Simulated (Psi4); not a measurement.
# HF/heavy-aug-cc-pVDZ (density fitting) run of SiH2Cl− (SMILES [SiH2-]Cl)

What is the vertical singlet–triplet gap of SiH2Cl− at HF/heavy-aug-cc-pVDZ (density fitting)? 

The results are computed with Psi4 1.11.

3 further runs of the same task are left out: 3 set aside as unsound or not needed.

## Step 1: The structure to begin with

SiH2Cl− has 4 atoms, charge -1, and is taken as a singlet. SMILES: `[SiH2-]Cl`. The shape is that of a GFN2-xTB optimisation.

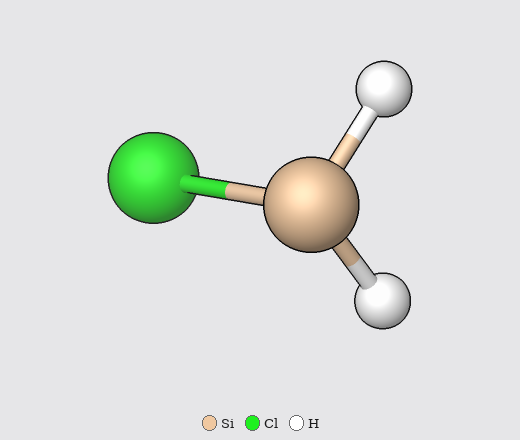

Viewed from a chosen angle; silicon light orange, chlorine green, hydrogen white.

## Step 2: Energy and gradient at HF/heavy-aug-cc-pVDZ (density fitting)

job.inp

```
memory 1600 mb

molecule {
  -1 1
  Si    -0.92197848     0.81490660     0.47983926
  Cl     3.15982995    -0.23145366     1.46364958
  H     -1.83505635    -1.84735846     0.31252291
  H     -0.40281402     1.26392442    -2.25601174
  units bohr
}

set basis heavy-aug-cc-pVDZ
set scf_type mem_df

result = gradient("hf")
print_variables()
```

On the command line:

```bash
$ psi4 -n 1 job.inp job.out
```

job.out:

```text
Psi4 1.11 release

gradient() will perform analytic gradient computation.

   => Loading Basis Set <=

    Name: HEAVY-AUG-CC-PVDZ
    Role: ORBITAL
    Keyword: BASIS

         ---------------------------------------------------------
                                   SCF
                              RHF Reference
                        1 Threads,   1525 MiB Core
         ---------------------------------------------------------

  ==> Geometry <==

    Molecular point group: c1
    Full point group: C1

    Geometry (in Bohr), charge = -1, multiplicity = 1:

       Center              X                  Y                   Z               Mass
    ------------   -----------------  -----------------  -----------------  -----------------
         SI          -2.191133468658     0.597594359989    -0.484546503477    27.976926534650
         CL           1.890674961342    -0.448765900011     0.499263816523    34.968852682000
         H           -3.104211338658    -2.064670700011    -0.651862853477     1.007825032230
         H           -1.671969008658     1.046612179989    -3.220397503477     1.007825032230

  Running in c1 symmetry.

  Rotational constants: A =      3.90875  B =      0.19344  C =      0.19155 [cm^-1]
  Rotational constants: A = 117181.38084  B =   5799.06335  C =   5742.40283 [MHz]
  Nuclear repulsion =   71.497305352313518

  Charge       = -1
  Multiplicity = 1
  Electrons    = 34
  Nalpha       = 17
  Nbeta        = 17

  ==> Algorithm <==

  SCF Algorithm Type is MEM_DF.
  DIIS enabled.
  MOM disabled.
  Fractional occupation disabled.
  Guess Type is SAD.
  Energy threshold   = 1.00e-08
  Density threshold  = 1.00e-08
  Integral threshold = 1.00e-12

  ==> Primary Basis <==

  Basis Set: HEAVY-AUG-CC-PVDZ
    Blend: HEAVY-AUG-CC-PVDZ
    Number of shells: 28
    Number of basis functions: 64
    Number of Cartesian functions: 68
    Spherical Harmonics?: true
    Max angular momentum: 2

   => Loading Basis Set <=

    Name: (HEAVY-AUG-CC-PVDZ AUX)
    Role: JKFIT
    Keyword: DF_BASIS_SCF

  ==> Integral Setup <==

  DFHelper Memory: AOs need 0.011 GiB; user supplied 1.118 GiB.
  SCF_SUBTYPE=INCORE selected. In-core MEM_DF algorithm will be used.
  Using in-core AOs.

  ==> MemDFJK: Density-Fitted J/K Matrices <==

    J tasked:                   Yes
    K tasked:                   Yes
    wK tasked:                   No
    Memory [MiB]:              1144
    Algorithm:                 Core
    Schwarz Cutoff:           1E-12
    Mask sparsity (%):       0.0000
    Fitting Condition:        1E-10

   => Auxiliary Basis Set <=

  Basis Set: (HEAVY-AUG-CC-PVDZ AUX)
    Blend: HEAVY-AUG-CC-PVDZ-JKFIT
    Number of shells: 98
    Number of basis functions: 302
    Number of Cartesian functions: 350
    Spherical Harmonics?: true
    Max angular momentum: 3

  Minimum eigenvalue in the overlap matrix is 4.5736459164E-03.
  Reciprocal condition number of the overlap matrix is 9.2543712729E-04.
    Using symmetric orthogonalization.

  ==> Pre-Iterations <==

  SCF Guess: Superposition of Atomic Densities via on-the-fly atomic UHF (no occupation information).

   -------------------------
    Irrep   Nso     Nmo
   -------------------------
     A         64      64
   -------------------------
    Total      64      64
   -------------------------

  ==> Iterations <==

                           Total Energy        Delta E     RMS |[F,P]|

   @DF-RHF iter SAD:  -748.96749169411419   -7.48967e+02   0.00000e+00
   @DF-RHF iter   1:  -749.60203452779274   -6.34543e-01   2.98134e-03 ADIIS/DIIS
   @DF-RHF iter   2:  -749.63470850663373   -3.26740e-02   1.01022e-03 ADIIS/DIIS
   @DF-RHF iter   3:  -749.63767169702965   -2.96319e-03   2.33960e-04 ADIIS/DIIS
   @DF-RHF iter   4:  -749.63811550568130   -4.43809e-04   6.39548e-05 DIIS
   @DF-RHF iter   5:  -749.63815674032571   -4.12346e-05   1.31724e-05 DIIS
   @DF-RHF iter   6:  -749.63815881190294   -2.07158e-06   3.53056e-06 DIIS
   @DF-RHF iter   7:  -749.63815896321353   -1.51311e-07   1.40125e-06 DIIS
   @DF-RHF iter   8:  -749.63815899111228   -2.78987e-08   4.90975e-07 DIIS
   @DF-RHF iter   9:  -749.63815899593703   -4.82476e-09   1.10451e-07 DIIS
   @DF-RHF iter  10:  -749.63815899614360   -2.06569e-10   2.77616e-08 DIIS
   @DF-RHF iter  11:  -749.63815899615645   -1.28466e-11   7.72354e-09 DIIS
  Energy and wave function converged.

  ==> Post-Iterations <==

    Orbital Energies [Eh]
    ---------------------

    Doubly Occupied:

       1A   -104.602991     2A    -68.582664     3A    -10.329119
       4A     -7.796033     5A     -7.794362     6A     -7.794241
       7A     -5.925976     8A     -4.030554     9A     -4.029586
      10A     -4.028317    11A     -0.853498    12A     -0.480274
      13A     -0.289636    14A     -0.281487    15A     -0.251443
      16A     -0.226598    17A     -0.091320

    Virtual:

      18A      0.176133    19A      0.193228    20A      0.200628
      21A      0.214587    22A      0.280235    23A      0.306020
      24A      0.308474    25A      0.320215    26A      0.347966
      27A      0.387240    28A      0.437876    29A      0.438616
      30A      0.443169    31A      0.484928    32A      0.542203
      33A      0.547517    34A      0.675329    35A      0.679956
      36A      0.694465    37A      0.703223    38A      0.733363
      39A      0.755287    40A      0.768639    41A      0.833907
      42A      0.852871    43A      0.885171    44A      0.948377
      45A      0.959454    46A      0.968283    47A      1.003264
      48A      1.177090    49A      1.186081    50A      1.274182
      51A      1.335956    52A      1.461155    53A      1.622928
      54A      1.624487    55A      1.653609    56A      1.692952
      57A      1.698933    58A      1.780046    59A      1.809973
      60A      1.916265    61A      2.094085    62A      2.132182
      63A      2.444065    64A      2.452948

    Final Occupation by Irrep:
              A
    DOCC [    17 ]
    NA   [    17 ]
    NB   [    17 ]

  @DF-RHF Final Energy:  -749.63815899615645

   => Energetics <=

    Nuclear Repulsion Energy =             71.4973053523135178
    One-Electron Energy =               -1187.4947337520159181
    Two-Electron Energy =                 366.3592694035459090
    Total Energy =                       -749.6381589961564487

Computation Completed

Properties will be evaluated at   0.000000,   0.000000,   0.000000 [a0]

Properties computed using the SCF density matrix

 Multipole Moments:

 ------------------------------------------------------------------------------------
     Multipole            Electronic (a.u.)      Nuclear  (a.u.)        Total (a.u.)
 ------------------------------------------------------------------------------------

 L = 1.  Multiply by 2.5417464519 to convert [e a0] to [Debye]
 Dipole X            :          3.9624530           -3.3105746            0.6518784
 Dipole Y            :         -0.0919276           -0.2807578           -0.3726854
 Dipole Z            :          2.0790326           -2.1684265           -0.0893940
 Magnitude           :                                                    0.7561952

 ------------------------------------------------------------------------------------

	total time  =          1 seconds =       0.02 minutes

         ------------------------------------------------------------
                                   SCF GRAD
         ------------------------------------------------------------

  ==> Geometry <==

    Molecular point group: c1
    Full point group: C1

    Geometry (in Bohr), charge = -1, multiplicity = 1:

       Center              X                  Y                   Z               Mass
    ------------   -----------------  -----------------  -----------------  -----------------
         SI          -2.191133468658     0.597594359989    -0.484546503477    27.976926534650
         CL           1.890674961342    -0.448765900011     0.499263816523    34.968852682000
         H           -3.104211338658    -2.064670700011    -0.651862853477     1.007825032230
         H           -1.671969008658     1.046612179989    -3.220397503477     1.007825032230

  Nuclear repulsion =   71.497305352313518

  ==> Basis Set <==

  Basis Set: HEAVY-AUG-CC-PVDZ
    Blend: HEAVY-AUG-CC-PVDZ
    Number of shells: 28
    Number of basis functions: 64
    Number of Cartesian functions: 68
    Spherical Harmonics?: true
    Max angular momentum: 2

  ==> DFJKGrad: Density-Fitted SCF Gradients <==

    Gradient:                    1
    J tasked:                  Yes
    K tasked:                  Yes
    wK tasked:                  No
    Integrals threads:           1
    Memory [MiB]:             1144
    Schwarz Cutoff:          1E-12
    Fitting Condition:       1E-10

   => Auxiliary Basis Set <=

  Basis Set: (HEAVY-AUG-CC-PVDZ AUX)
    Blend: HEAVY-AUG-CC-PVDZ-JKFIT
    Number of shells: 98
    Number of basis functions: 302
    Number of Cartesian functions: 350
    Spherical Harmonics?: true
    Max angular momentum: 3

  -Total Gradient:
     Atom            X                  Y                   Z
    ------   -----------------  -----------------  -----------------
       1        0.002285116850    -0.015247766836    -0.016620317165
       2       -0.004666033421     0.001355222875    -0.001181496196
       3        0.003697158034     0.012774159581     0.004208365170
       4       -0.001316241461     0.001118384377     0.013593448186

	total time  =          0 seconds =       0.00 minutes

  Variable Map:
  ----------------------------------------------------------------------------
  "CURRENT ENERGY"           =>    -749.638158996156
  "CURRENT REFERENCE ENERGY" =>    -749.638158996156
  "DD SOLVATION ENERGY"      =>       0.000000000000
  "HF KINETIC ENERGY"        =>     749.655893775139
  "HF POTENTIAL ENERGY"      =>   -1499.294052771296
  "HF TOTAL ENERGY"          =>    -749.638158996156
  "HF VIRIAL RATIO"          =>       1.999976342774
  "NUCLEAR REPULSION ENERGY" =>      71.497305352314
  "ONE-ELECTRON ENERGY"      =>   -1187.494733752016
  "PCM POLARIZATION ENERGY"  =>       0.000000000000
  "PE ENERGY"                =>       0.000000000000
  "SCF ITERATION ENERGY"     =>    -749.638158996156
  "SCF ITERATIONS"           =>      11.000000000000
  "SCF TOTAL ENERGY"         =>    -749.638158996156
  "TWO-ELECTRON ENERGY"      =>     366.359269403546

  Array Variable Map:
  ----------------------------------------------------------------------------
  "CURRENT DIPOLE"           =>       0.651878434566 ... -0.089393963329 1 by 3
  "CURRENT GRADIENT"         =>       0.002285116850 ... 0.013593448186 4 by 3
  "HF TOTAL GRADIENT"        =>       0.002285116850 ... 0.013593448186 4 by 3
  "SCF DIPOLE"               =>       0.651878434566 ... -0.089393963329 1 by 3
  "SCF TOTAL ENERGIES"       =>    -748.967491694114 ... -749.638158996156 1 by 12
  "SCF TOTAL GRADIENT"       =>       0.002285116850 ... 0.013593448186 4 by 3

    Psi4 run time: 0:00:01.05
```

Run time: 1.9 s. Hardware: 1 thread of Intel Xeon 6975P-C (Granite Rapids), shared host; peak memory 0.26 GiB.

(Part 1 of 2 ends here.)
